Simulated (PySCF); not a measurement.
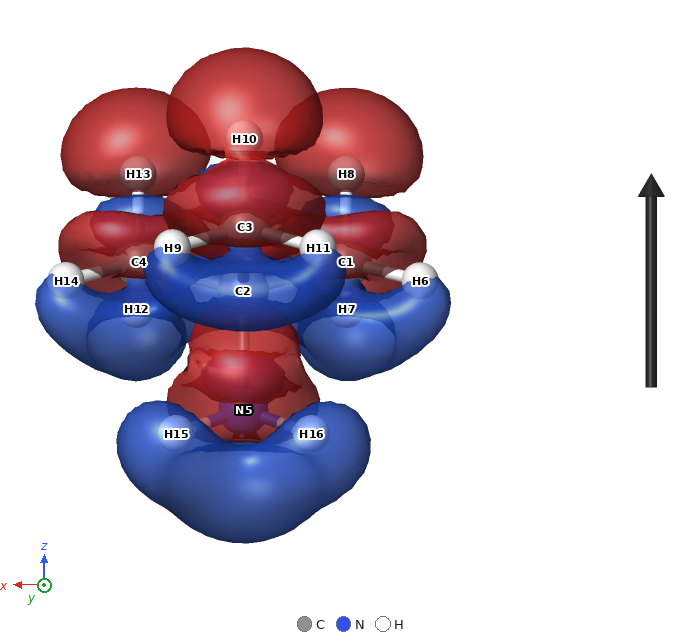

C4H11N, SMILES `CC(C)(C)N`. Change of the electron density in a uniform field of 0.41 V/Å along +z (arrow), surfaces at ±0.002 e/Å³ (blue: gain, red: loss).

Level of theory: PBE/6-31+G* (PySCF), at a geometry from GFN2-xTB. No frequency check shows the geometry to be a minimum. The basis has diffuse s and p functions alone, which still leaves polarisabilities too small, most of all across bonds.

Input

```python
import numpy as np
from pyscf import gto, scf, dft
from pyscf.scf import atom_ks, atom_hf
from scipy.linalg import block_diag

def solve(mol, dm0=None, hcore=None):
    mf = (dft.UKS if mol.spin else dft.RKS)(mol, xc='pbe')
    mf.grids.level = 3
    mf = mf.density_fit(auxbasis='def2-universal-jkfit')
    mf.conv_tol, mf.max_cycle = 1e-8, 80
    if hcore is not None:
        mf.get_hcore = lambda *args: hcore
    mf.kernel(dm0)
    if not mf.converged:
        mf = mf.newton().run(mf.mo_coeff, mf.mo_occ, max_cycle=30)
    assert mf.converged, 'SCF not converged'
    return mf

mol = gto.M(atom='''
C     -1.25251    -0.79355     0.36734
C      0.00002    -0.00403    -0.01948
C     -0.00100     1.35600     0.69918
C      1.25356    -0.79189     0.36737
N     -0.00006     0.13504    -1.47256
H     -2.14944    -0.23247     0.11327
H     -1.27187    -1.73525    -0.17395
H     -1.26203    -0.99715     1.43471
H      0.88231     1.93173     0.42554
H     -0.00057     1.21960     1.77771
H     -0.88486     1.93056     0.42552
H      1.27418    -1.73357    -0.17391
H      1.26332    -0.99549     1.43474
H      2.14976    -0.22963     0.11333
H      0.81942     0.64917    -1.77776
H     -0.82021     0.64809    -1.77778
''', basis='6-31+g*', charge=0, spin=0, verbose=4)
field = np.array([-0.0, -0.0, -0.008])  # atomic units
mol.set_common_orig(mol.atom_charges() @ mol.atom_coords() / mol.atom_charges().sum())
mf = solve(mol)
out = dict(dm0=mf.make_rdm1(), d0=mf.dip_moment(unit='AU'), e0=mf.e_tot)
for name, sign in (('p', 1), ('m', -1)):
    h = mf.get_hcore() + sign * np.einsum('x,xij->ij', field, mol.intor('int1e_r'))
    mi = solve(mol, mf.make_rdm1(), h)
    out.update({'dm' + name: mi.make_rdm1(), 'd' + name: mi.dip_moment(unit='AU'), 'e' + name: mi.e_tot})
# spherically averaged free atoms, for the promolecule
atm = atom_ks.get_atm_nrks(mol, xc='pbe')
pro = block_diag(*[(atm[a[0]][2] * atm[a[0]][3]) @ atm[a[0]][2].T for a in mol._atom])
np.savez('result.npz', pro=pro, **out)
```

Launched as:

```sh
OMP_NUM_THREADS=1 python input.py
```

The run took 56 s on 1 thread of Intel(R) Xeon(R) Platinum 8259CL CPU @ 2.50GHz (Skylake/Cascade Lake), on a shared host, peak memory 0.46 GiB.

Partitions, critical points and surface values were worked out afterwards from this run's density.

The field was applied in both directions; the picture shows the one opposite to the script's first.

**How large is the response?**

The induced dipole is 1.20 D (along the field); α along this axis, from the fields in both directions, is 60 bohr³ (8.8 Å³).
